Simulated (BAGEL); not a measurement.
# BH2Br (SMILES BBr) at HF/6-31G(d) (density fitting with qzvpp-jkfit, spherical functions)

Aim: the energy change on altering one bond length of BH2Br at HF/6-31G* (density fitting with qzvpp-jkfit, spherical functions), from 2 runs. 

The results are computed with BAGEL 1.2.2.

3 further runs of the same task are left out: 3 set aside as unsound or not needed.

## 1. The system as given

The species is BH2Br (4 atoms), meant as a singlet with charge 0. As SMILES, `BBr`. The shape is that of a PBE0-D4/def2-TZVP optimisation.

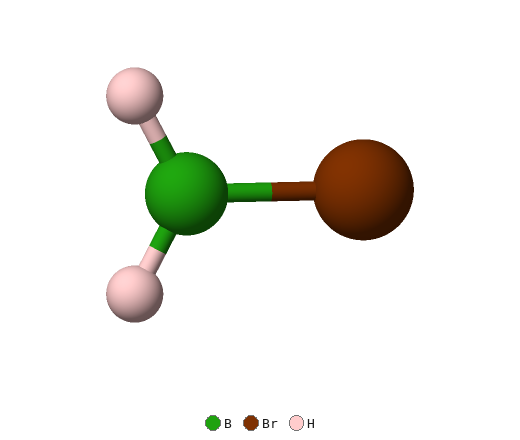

The structure, seen from a chosen angle (boron green, bromine brown, hydrogen pink).

## 2. The energy at HF/6-31G(d) (density fitting with qzvpp-jkfit, spherical functions)

calc.json

```json
{ "bagel" : [

{
  "title" : "molecule",
  "basis" : "6-31gs.json",
  "df_basis" : "qzvpp-jkfit",
  "angstrom" : true,
  "geometry" : [
    { "atom" : "B", "xyz" : [      -0.153900,       0.025000,      -0.096900 ] },
    { "atom" : "Br", "xyz" : [       1.470100,      -0.363400,       0.790800 ] },
    { "atom" : "H", "xyz" : [      -1.111200,      -0.617300,       0.191700 ] },
    { "atom" : "H", "xyz" : [      -0.149500,       0.895400,      -0.905900 ] }
  ]
},

{ "title" : "hf", "charge" : 0 },

{ "title" : "print", "file" : "orbitals.molden", "orbitals" : true }

]}
```

The basis set 6-31G* is read from a file made from the Basis Set Exchange's data (not shown).

Run with:

```sh
$ BAGEL_NUM_THREADS=1 BAGEL calc.json > calc.out
```

Output:

```text
* using 1 threads per process

  ===============================================================
  ===============================================================

  *** Geometry ***

  { "atom" : "B", "xyz" : [     -0.290829,      0.047243,     -0.183114 ] },
  { "atom" : "Br", "xyz" : [      2.778086,     -0.686726,      1.494395 ] },
  { "atom" : "H", "xyz" : [     -2.099864,     -1.166528,      0.362260 ] },
  { "atom" : "H", "xyz" : [     -0.282514,      1.692061,     -1.711903 ] },

  Number of auxiliary basis functions:      377

  Since a DF basis is specified, we compute 2- and 3-index integrals:
    o Being stored without compression. Storage requirement is 0.008 GB

  Number of basis functions:       50
  Number of electrons      :       42

    * METHOD: MOLECULE                             0.12

  *** RHF ***

  === Nuclear Repulsion ===
    67.5893265299

      * DIIS with orbital gradients will be used.

  === RHF iteration (6-31gs.json) ===
      0      -2597.93841370          0.00916036           0.02
      1      -2597.96145912          0.00333281           0.02
      2      -2597.96394602          0.00137557           0.02
      3      -2597.96436178          0.00017615           0.02
      4      -2597.96437965          0.00006697           0.02
      5      -2597.96438277          0.00001888           0.02
      6      -2597.96438304          0.00000546           0.02
      7      -2597.96438305          0.00000170           0.02
      8      -2597.96438305          0.00000032           0.02
      9      -2597.96438305          0.00000010           0.02
     10      -2597.96438305          0.00000003           0.02
     11      -2597.96438305          0.00000001           0.02
    * SCF iteration converged.

    * Permanent dipole moment:
           (    0.370657,    -0.088602,     0.202735) a.u.

    * METHOD: HF                                   0.38

    * METHOD: PRINT                                0.01

  ===============================================================
```

Wall time 0.64 s (1 thread of Arm Neoverse V1, shared host).

## 3. The distorted shape, same level

input.json

```json
{ "bagel": [

{
  "title": "molecule",
  "basis": "6-31gs.json",
  "df_basis": "qzvpp-jkfit",
  "angstrom": true,
  "geometry": [
    { "atom": "B", "xyz": [      -0.965863,       0.219191,      -0.540730 ] },
    { "atom": "Br", "xyz": [       1.470100,      -0.363400,       0.790800 ] },
    { "atom": "H", "xyz": [      -1.923163,      -0.423109,      -0.252130 ] },
    { "atom": "H", "xyz": [      -0.961463,       1.089591,      -1.349730 ] }
  ]
},

{ "title": "hf" },

{ "title": "print", "file": "orbitals.molden", "orbitals": true }

]}
```

The basis set 6-31G* is read from a file made from the Basis Set Exchange's data (not shown).

Run with:

```sh
$ BAGEL_NUM_THREADS=1 BAGEL input.json > input.out
```

Output:

```text
* using 1 threads per process

  ===============================================================
  ===============================================================

  *** Geometry ***

  { "atom" : "B", "xyz" : [     -1.825217,      0.414211,     -1.021832 ] },
  { "atom" : "Br", "xyz" : [      2.778086,     -0.686726,      1.494395 ] },
  { "atom" : "H", "xyz" : [     -3.634251,     -0.799560,     -0.476457 ] },
  { "atom" : "H", "xyz" : [     -1.816902,      2.059029,     -2.550620 ] },

  Number of auxiliary basis functions:      377

  Since a DF basis is specified, we compute 2- and 3-index integrals:
    o Being stored without compression. Storage requirement is 0.008 GB

  Number of basis functions:       50
  Number of electrons      :       42

    * METHOD: MOLECULE                             0.12

  *** RHF ***

  === Nuclear Repulsion ===
    47.7848621605

      * DIIS with orbital gradients will be used.

  === RHF iteration (6-31gs.json) ===
      0      -2597.78137478          0.01360367           0.02
      1      -2597.84528096          0.00819036           0.02
      2      -2597.86290443          0.00187746           0.02
      3      -2597.86418151          0.00048258           0.02
      4      -2597.86432226          0.00014292           0.02
      5      -2597.86434251          0.00004448           0.02
      6      -2597.86434491          0.00001384           0.02
      7      -2597.86434508          0.00000504           0.02
      8      -2597.86434510          0.00000068           0.02
      9      -2597.86434510          0.00000016           0.02
     10      -2597.86434510          0.00000004           0.02
     11      -2597.86434510          0.00000001           0.02
     12      -2597.86434510          0.00000000           0.02
    * SCF iteration converged.

    * Permanent dipole moment:
           (    1.916131,    -0.458222,     1.047475) a.u.

    * METHOD: HF                                   0.39

    * METHOD: PRINT                                0.01

  ===============================================================
```

It took 0.64 s on 1 thread of Arm Neoverse V1, shared host.

## 4. Summary of results

Level: HF/6-31G* (density fitting with qzvpp-jkfit, spherical functions).

| quantity | value |
| --- | --- |
| first shape: total energy | -2597.96438 Eh |
| first shape: dipole moment | 1.10 D |
| first shape: HOMO energy | -11.13 eV |
| first shape: LUMO energy | 2.05 eV |
| first shape: HOMO–LUMO gap | 13.17 eV |
| distorted shape: total energy | -2597.86435 Eh |
| distorted shape: dipole moment | 5.67 D |
| distorted shape: HOMO energy | -10.21 eV |
| distorted shape: LUMO energy | 0.31 eV |
| distorted shape: HOMO–LUMO gap | 10.53 eV |
| energy change with the B1–Br2 bond stretched from 1.891 to 2.837 Å | 2.722 eV |

In words: With the B1–Br2 bond stretched from 1.891 to 2.837 Å the energy rises by 2.72 eV (263 kJ/mol). The first shape isn't relaxed at this level, so the change isn't measured from a minimum.
